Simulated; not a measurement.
# CsCd: a trial structure relaxed, part 2 of 2

Aim: relax CsCd from this start, caesium chloride type (Pm-3m, No. 221), and see where it ends.

DFT PBE, scalar-relativistic, plane waves, PAW. The steps go on from the part before.

## (4) Full relaxation

Contents of input.yaml:

```yaml
crystal:
  lattice:
    - [4.6434233615, 0.0, 0.0]
    - [0.0, 4.6434233615, 0.0]
    - [0.0, 0.0, 4.6434233615]
  atoms:
    - { symbol: Cs, position: [0.0, 0.0, 0.0] }
    - { symbol: Cd, position: [0.5, 0.5, 0.5] }
basis:
  ecutwfc: 420
kpoints:
  mp_grid: { grid: [12, 12, 12] }
hamiltonian:
  xc: pbe
scf:
  occupations: { method: gaussian, width: 0.1 }
output:
  forces: true
  stress: true
  eigenvalues: true
relax:
  adjacent_minimum: "off"
  f_tol: 0.01
  max_steps: 80
  cell: { stress_tol: 0.05 }
```

Command:

```sh
> dft run input.yaml --threads 1 --pin off --max-ram 2560MiB --backend cpu --events-out ev --progress --plain --runs-dir out
```

The program printed, shortened:

```text
Warning: RAYON_NUM_THREADS=1 ignored (pool sized by the plan → 1); use --threads N
[...]
Pseudopotentials: kind: paw
Pseudopotential: Cs, paw, valence charge 9, recommended cutoff 420 eV (normal), Cs.paw
Pseudopotential: Cd, paw, valence charge 20, recommended cutoff 420 eV (normal), Cd.paw
Functional definition: PBE
[...]
Crystal: 2 atoms, lattice volume = 100.119 Å³
Basis set: ecut = 420 eV, 1935 PW (Γ), exchange–correlation on 64×64×64 points (8 copies of the dense FFT grid, shifted against one another)
Bands: 19, of which v1, the nominal top of the filled ones, is band 15 counted from 1 (14 counted from 0)
Symmetry: 48 space group operations
Space group: Pm-3m (ITA 221), of the structure as read, at distance tolerance 4.6e-5 Å
k-points: 84 of 1728
[...]
SCF iter   1: F=—  HF=-13925.143052 eV  |F-HF|=—  |Δ(HF+E_count)|=         —  Δρ=5.15e-4  dr2=4.34e-4  ethr=1.77e-3  ⟨swp⟩=6.1  Hψ=7819  notcnv=0
[...]
--- Stress (GPa, compression-positive) ---
        0.026904      -0.000000      -0.000000
       -0.000000       0.026904      -0.000000
       -0.000000      -0.000000       0.026904
  P = ⅓ Tr σ = 0.0269 GPa (0.269 kbar)
--- Band table (eV; the first three rows and the last of 84) ---
  k-point 0: bands = ["-97.4682", "-58.5202", "-58.5202", "-58.5202", "-17.5511", "-4.2798", "-4.2798", "-4.2798", "-3.3457", "-3.3457", "-3.3163", "-3.3163", "-3.3163", "1.2008", "7.3138", "7.3138", "8.4728", "8.4728", "8.4728"]
[...]
--- Relaxed structure (3 steps of the walk, 3 accepted, 1 SCFs on fresh bases) ---
  F+E_penalty+E_count = -13925.15096691 eV   max|allowed force component| = 1.473e-29 eV/Å   (the final SCF, on the basis selected at the relaxed cell)
  cell:  # Å, volume = 106.1090 Å³
    - [4.734245099920902, 1.5402424112534378e-33, 6.419766481290786e-35]
    - [2.5674050482599635e-33, 4.734245099920902, 0.0]
    - [-4.49383653690355e-34, 0.0, 4.734245099920902]
  atoms:
    - { symbol: Cs, position: [2.5922818689312362e-36, -5.4005871820081884e-37, 1.0801174380111382e-37] }
    - { symbol: Cd, position: [0.5, 0.5, 0.5] }
```

Wall time 34 s (1 thread of Arm Neoverse V1, shared host); peak memory 0.45 GiB.

Step by step:

```csv
step,E - E(step 1) (eV/cell),largest force component (eV/Å),pressure (GPa),volume (Å³)
1,0.0000,0.0000,0.38,100.12
2,-0.0023,0.0000,0.31,101.22
3,-0.0068,0.0000,0.03,106.11
4,-0.0073,0.0000,0.03,106.11
```

Step 1 is the start. Step 4 repeats the geometry before it on a plane-wave basis chosen anew for that cell, so its energy need not be comparable with the rows above.

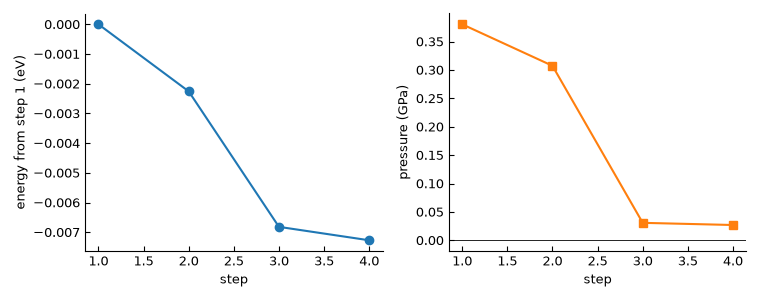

Energy and pressure along the relaxation.

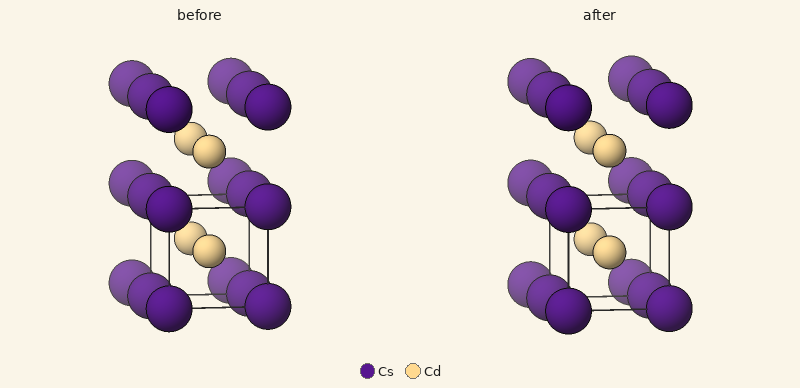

The structure before (left) and after (right) the relaxation, drawn at the same scale.

|  | before | after | change |
| --- | --- | --- | --- |
| a (Å) | 4.643 | 4.734 | +2.0 % |
| b (Å) | 4.643 | 4.734 | +2.0 % |
| c (Å) | 4.643 | 4.734 | +2.0 % |
| volume (Å³/atom) | 50.06 | 53.05 | +6.0 % |
| shortest distance (Å) | 4.021 | 4.100 | +2.0 % |
| space group (0.01 Å) | Pm-3m | Pm-3m | same |

Forces and stress were held to the start's 48 operations: a distortion of lower symmetry was not tested.

## (5) Results

What follows sums up all 2 parts. Changes of volume or cell count from the first structure of part 1.

Formation energies count from the elements, computed with the same settings in runs not shown here.

| quantity | value |
| --- | --- |
| cell | a = 4.734 Å, b = 4.734 Å, c = 4.734 Å, α = 90.00°, β = 90.00°, γ = 90.00° |
| space group | Pm-3m (No. 221) |
| volume | 53.05 Å³/atom |
| gap on the mesh | none (metal) |
| formation energy from the elements | +0.037 eV/atom |

The space group stayed Pm-3m, and from the first guess the volume went from 35.59 to 53.05 Å³/atom. The formation energy of +0.04 eV/atom is positive, so the elements lie lower than this structure; another structure of the compound can lie lower.
